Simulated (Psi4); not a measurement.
**Geometry relaxation, with input and output: GeCl$_{4}$ (part 1 of 3)**

GeCl$_{4}$, computed with PBEh-3c/def2-mSVP, RKS (Psi4 1.11).

The geometry comes from this level: PBE0-D4/def2-TZVP.

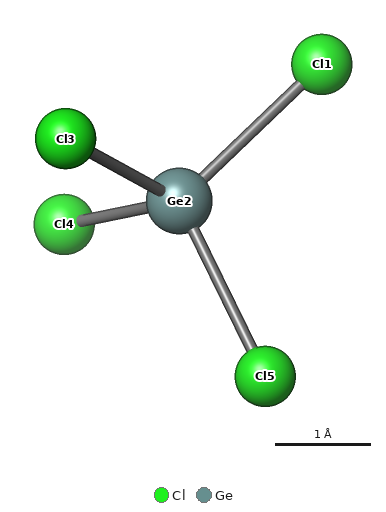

The starting structure (ball-and-stick view, seen at a tilt; atoms are numbered from 1 in the order of the input). Sticks mark near contacts. Bond lengths as drawn: Cl–Ge 2.12 Å.

**Key numbers**

| quantity | value |
| --- | --- |
| outcome | converged |
| total energy | −3914.988262 hartree |
| dispersion energy | −0.003469 hartree |
| basis functions | 104 |
| HOMO | −10.67 eV |
| LUMO | −1.45 eV |
| dipole moment | 0.00 D |
| hardware | 1 thread of Intel Xeon @ 2.60GHz (Ice Lake), 24 GiB of memory available, shared host |
| wall time | 18 s |
| peak memory | 0.57 GiB |

**The input (cl4ge.py)**
```python
import psi4

psi4.set_memory(1600000000)
psi4.set_num_threads(1)
psi4.core.set_output_file('run.log', False)

geom = psi4.geometry("""
0 1
Cl    -0.989190    -0.081580     1.868640
Ge     0.000090    -0.000040     0.000100
Cl     1.631480    -1.347370     0.005960
Cl    -1.351400    -0.535660    -1.537220
Cl     0.709020     1.964660    -0.337480
units angstrom
symmetry c1
""")

psi4.set_options({
    'geom_maxiter': 60,
})

energy_value = psi4.optimize("pbeh-3c")
print('E =', round(energy_value, 9))
print(geom.to_string(dtype='xyz', units='Angstrom'))
for k, v in sorted(psi4.core.scalar_variables().items()):
    print(f'{k:45s} {v:18.10f}')
```

Launched with:
```bash
python cl4ge.py
```

**Log**
```
gradient() will perform analytic gradient computation.

   => Loading Basis Set <=

    Name: DEF2-MSVP
    Role: ORBITAL
    Keyword: BASIS

   => PBEH3C: Empirical Dispersion <=

        s6 =       1.000000
        s8 =       0.000000
        a1 =       0.486000
        a2 =       4.500000

         ---------------------------------------------------------
                                   SCF
                              RKS Reference
                        1 Threads,   1525 MiB Core
         ---------------------------------------------------------

  ==> Geometry <==

    Molecular point group: c1
    Full point group: C1

    Geometry (in Angstrom), charge = 0, multiplicity = 1:

       Center              X                  Y                   Z               Mass
    ------------   -----------------  -----------------  -----------------  -----------------
         CL          -0.989206397405    -0.081574347878     1.868621780661    34.968852682000
         GE           0.000073602595    -0.000034347878     0.000081780661    73.921177761000
         CL           1.631463602595    -1.347364347878     0.005941780661    34.968852682000
         CL          -1.351416397405    -0.535654347878    -1.537238219339    34.968852682000
         CL           0.709003602595     1.964665652122    -0.337498219339    34.968852682000

  Running in c1 symmetry.

  Rotational constants: A =      0.04038  B =      0.04038  C =      0.04038 [cm^-1]
  Rotational constants: A =   1210.71166  B =   1210.61275  C =   1210.52858 [MHz]
  Nuclear repulsion =  809.801038216964798

  Charge       = 0
  Multiplicity = 1
  Electrons    = 100
  Nalpha       = 50
  Nbeta        = 50

  ==> Algorithm <==

  SCF Algorithm Type is DF.
  DIIS enabled.
  MOM disabled.
  Fractional occupation disabled.
  Guess Type is SAD.
  Energy threshold   = 1.00e-08
  Density threshold  = 1.00e-08
  Integral threshold = 1.00e-12

  ==> Primary Basis <==

  Basis Set: DEF2-MSVP
    Blend: DEF2-MSVP
    Number of shells: 44
    Number of basis functions: 104
    Number of Cartesian functions: 111
    Spherical Harmonics?: true
    Max angular momentum: 2

  ==> DFT Potential <==

   => LibXC <=

    Version 7.1.2

   => Composite Functional: PBEH3C <=

    PBE Hybrid based 3C composite method with a small basis set, gCP and D3(BJ)

    Deriv               =              1
    GGA                 =           TRUE
    Meta                =          FALSE

    Exchange Hybrid     =           TRUE
    MP2 Hybrid          =          FALSE

   => Exchange Functionals <=

    0.5800     XC_GGA_X_PBE

   => Exact (HF) Exchange <=

    0.4200               HF

   => Correlation Functionals <=

    1.0000     XC_GGA_C_PBE

   => LibXC Density Thresholds  <==

    XC_GGA_C_PBE:  1.00E-12
    XC_GGA_X_PBE:  1.00E-15

   => Molecular Quadrature <=

    Radial Scheme          =       TREUTLER
    Pruning Scheme         =           NONE
    Nuclear Scheme         =       TREUTLER

    Blocking Scheme        =         OCTREE
    BS radius alpha        =              1
    Pruning alpha          =              1
    Radial Points          =             75
    Spherical Points       =            302
    Total Points           =         104507
    Total Blocks           =            874
    Max Points             =            255
    Max Functions          =             92
    Weights Tolerance      =       1.00E-15

   => Loading Basis Set <=

    Name: (DEF2-MSVP AUX)
    Role: JKFIT
    Keyword: DF_BASIS_SCF

  ==> Integral Setup <==

  DFHelper Memory: AOs need 0.066 GiB; user supplied 0.915 GiB.
  SCF_SUBTYPE=INCORE selected. In-core MEM_DF algorithm will be used.
  Using in-core AOs.

  ==> MemDFJK: Density-Fitted J/K Matrices <==

    J tasked:                   Yes
    K tasked:                   Yes
    wK tasked:                   No
    Memory [MiB]:               936
    Algorithm:                 Core
    Schwarz Cutoff:           1E-12
    Mask sparsity (%):       5.6953
    Fitting Condition:        1E-10

   => Auxiliary Basis Set <=

  Basis Set: (DEF2-MSVP AUX)
    Blend: DEF2-UNIVERSAL-JKFIT
    Number of shells: 212
    Number of basis functions: 778
    Number of Cartesian functions: 991
    Spherical Harmonics?: true
    Max angular momentum: 5

  Cached 100.0% of DFT collocation blocks in 0.203 [GiB].

  Minimum eigenvalue in the overlap matrix is 1.6949228912E-02.
  Reciprocal condition number of the overlap matrix is 5.0022279414E-03.
    Using symmetric orthogonalization.

  ==> Pre-Iterations <==

  SCF Guess: Superposition of Atomic Densities via on-the-fly atomic UHF (no occupation information).

   -------------------------
    Irrep   Nso     Nmo
   -------------------------
     A        104     104
   -------------------------
    Total     104     104
   -------------------------

  ==> Iterations <==

                           Total Energy        Delta E     RMS |[F,P]|

   @DF-RKS iter SAD: -3911.61853112624067   -3.91162e+03   0.00000e+00
   @DF-RKS iter   1: -3913.87756144916784   -2.25903e+00   2.16722e-02 ADIIS/DIIS
   @DF-RKS iter   2: -3913.33190014119691    5.45661e-01   2.98336e-02 ADIIS/DIIS
   @DF-RKS iter   3: -3914.98574700158224   -1.65385e+00   9.31911e-04 ADIIS/DIIS
   @DF-RKS iter   4: -3914.98660487052712   -8.57869e-04   5.15405e-04 ADIIS/DIIS
   @DF-RKS iter   5: -3914.98821529994029   -1.61043e-03   4.12646e-05 DIIS
   @DF-RKS iter   6: -3914.98822839362037   -1.30937e-05   5.72002e-06 DIIS
   @DF-RKS iter   7: -3914.98822864604790   -2.52428e-07   1.24004e-06 DIIS
   @DF-RKS iter   8: -3914.98822865731063   -1.12627e-08   1.91012e-07 DIIS
   @DF-RKS iter   9: -3914.98822865759803   -2.87400e-10   1.92070e-08 DIIS
   @DF-RKS iter  10: -3914.98822865760530   -7.27596e-12   1.34737e-09 DIIS
  Energy and wave function converged.

  ==> Post-Iterations <==

   Electrons on quadrature grid:
      Ntotal   =   99.9999994010 ; deviation = -5.990e-07

    Orbital Energies [Eh]
    ---------------------

    Doubly Occupied:

       1A   -400.392246     2A   -102.333399     3A   -102.333304
       4A   -102.333291     5A   -102.333280     6A    -50.520966
       7A    -44.934959     8A    -44.934958     9A    -44.934958
      10A     -9.800900    11A     -9.800868    12A     -9.800856
      13A     -9.800844    14A     -7.487233    15A     -7.487206
      16A     -7.487192    17A     -7.487181    18A     -7.480582
      19A     -7.480579    20A     -7.480572    21A     -7.480565
      22A     -7.480561    23A     -7.480554    24A     -7.480542
      25A     -7.480539    26A     -6.621477    27A     -4.741461
      28A     -4.741461    29A     -4.741458    30A     -1.470950
      31A     -1.470944    32A     -1.470935    33A     -1.467372
      34A     -1.467369    35A     -0.981402    36A     -0.931193
      37A     -0.931184    38A     -0.931168    39A     -0.629731
      40A     -0.498123    41A     -0.498115    42A     -0.498105
      43A     -0.423385    44A     -0.423384    45A     -0.411428
      46A     -0.411424    47A     -0.411418    48A     -0.392158
      49A     -0.392148    50A     -0.392142

    Virtual:

      51A     -0.055840    52A      0.044191    53A      0.044217
      54A      0.044238    55A      0.139944    56A      0.291770
      57A      0.291776    58A      0.291782    59A      0.314398
      60A      0.314400    61A      0.475734    62A      0.475755
      63A      0.475775    64A      0.619039    65A      0.619040
      66A      0.619045    67A      0.714400    68A      0.769809
      69A      0.769816    70A      0.769817    71A      0.798028
      72A      0.798034    73A      0.798046    74A      0.798242
      75A      0.798251    76A      0.801832    77A      0.801841
      78A      0.801846    79A      0.830291    80A      0.830304
      81A      0.830314    82A      0.847159    83A      0.855363
      84A      0.855368    85A      0.973052    86A      0.973079
      87A      0.973094    88A      1.011208    89A      1.011237
      90A      1.011261    91A      1.119232    92A      1.119235
      93A      1.139269    94A      1.139322    95A      1.139361
      96A      1.376623    97A      1.391412    98A      1.391423
      99A      1.391429   100A      2.501099   101A      2.501102
     102A      2.555567   103A      2.555572   104A      2.555576

    Final Occupation by Irrep:
              A
    DOCC [    50 ]
    NA   [    50 ]
    NB   [    50 ]

  @DF-RKS Final Energy: -3914.98822865760530

   => Energetics <=

    Nuclear Repulsion Energy =            809.8010382169647983
    One-Electron Energy =               -7049.4751688000396825
    Two-Electron Energy =                2435.9041011721246832
    DFT Exchange-Correlation Energy =    -111.2194268744155750
    Empirical Dispersion Energy =           0.0012276277604656
    VV10 Nonlocal Energy =                  0.0000000000000000
    Total Energy =                      -3914.9882286576053048

Computation Completed

Properties will be evaluated at   0.000000,   0.000000,   0.000000 [a0]

Properties computed using the SCF density matrix

 Multipole Moments:

 ------------------------------------------------------------------------------------
     Multipole            Electronic (a.u.)      Nuclear  (a.u.)        Total (a.u.)
 ------------------------------------------------------------------------------------

 L = 1.  Multiply by 2.5417464519 to convert [e a0] to [Debye]
 Dipole X            :          0.0008062           -0.0005475            0.0002587
 Dipole Y            :         -0.0003271            0.0002555           -0.0000716
 Dipole Z            :          0.0008813           -0.0006084            0.0002730
 Magnitude           :                                                    0.0003828

 ------------------------------------------------------------------------------------

	total time  =          6 seconds =       0.10 minutes

         ------------------------------------------------------------
                                   SCF GRAD
         ------------------------------------------------------------

  ==> Geometry <==

    Molecular point group: c1
    Full point group: C1

    Geometry (in Angstrom), charge = 0, multiplicity = 1:

       Center              X                  Y                   Z               Mass
    ------------   -----------------  -----------------  -----------------  -----------------
         CL          -0.989206397405    -0.081574347878     1.868621780661    34.968852682000
         GE           0.000073602595    -0.000034347878     0.000081780661    73.921177761000
         CL           1.631463602595    -1.347364347878     0.005941780661    34.968852682000
         CL          -1.351416397405    -0.535654347878    -1.537238219339    34.968852682000
         CL           0.709003602595     1.964665652122    -0.337498219339    34.968852682000

  Nuclear repulsion =  809.801038216964798

  ==> Basis Set <==

  Basis Set: DEF2-MSVP
    Blend: DEF2-MSVP
    Number of shells: 44
    Number of basis functions: 104
    Number of Cartesian functions: 111
    Spherical Harmonics?: true
    Max angular momentum: 2

  ==> DFJKGrad: Density-Fitted SCF Gradients <==

    Gradient:                    1
    J tasked:                  Yes
    K tasked:                  Yes
    wK tasked:                  No
    Integrals threads:           1
    Memory [MiB]:             1144
    Schwarz Cutoff:          1E-12
    Fitting Condition:       1E-10

   => Auxiliary Basis Set <=

  Basis Set: (DEF2-MSVP AUX)
    Blend: DEF2-UNIVERSAL-JKFIT
    Number of shells: 212
    Number of basis functions: 778
    Number of Cartesian functions: 991
    Spherical Harmonics?: true
    Max angular momentum: 5

  ==> DFT Potential <==

   => LibXC <=

    Version 7.1.2

   => Composite Functional: PBEH3C <=

    PBE Hybrid based 3C composite method with a small basis set, gCP and D3(BJ)

    Deriv               =              1
    GGA                 =           TRUE
    Meta                =          FALSE

    Exchange Hybrid     =           TRUE
    MP2 Hybrid          =          FALSE

   => Exchange Functionals <=

    0.5800     XC_GGA_X_PBE

   => Exact (HF) Exchange <=

    0.4200               HF

   => Correlation Functionals <=

    1.0000     XC_GGA_C_PBE

   => LibXC Density Thresholds  <==

    XC_GGA_C_PBE:  1.00E-12
    XC_GGA_X_PBE:  1.00E-15

   => Molecular Quadrature <=

    Radial Scheme          =       TREUTLER
    Pruning Scheme         =           NONE
    Nuclear Scheme         =       TREUTLER
```
